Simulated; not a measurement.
# States layer by layer in Hf₂CS₂ MXene under blue phosphorene

The density of states of Hf₂CS₂ MXene under blue phosphorene, projected onto the atoms of each layer (PBE-D4, 18 × 18 k-points in the plane). Symbols along the top name the layers, the dashed line is the Fermi level. The brightest or darkest 1 % of values share one colour.

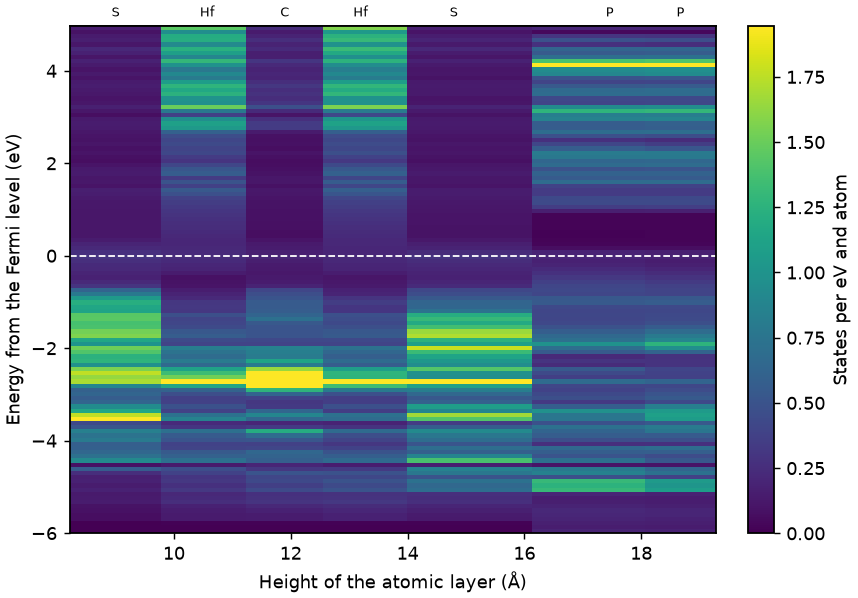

Within 1 eV of the Fermi level the S layer at 9.0 Å has the most states, 0.27 per eV and atom, and several layers, among them the C one at 11.9 Å, the fewest, 0.17. Spin–orbit coupling is left out. Both sheets share one cell in the plane, so at least one of them is strained.

Unless a measurement is named, the values are calculated.

The run (SCF, bands and DOS, PBE-D4, Hf2P2CS2, 7 atoms, k-mesh 18×18×1, cutoff 420 eV) took 38 s on 4 threads of Arm Neoverse V1, shared host.
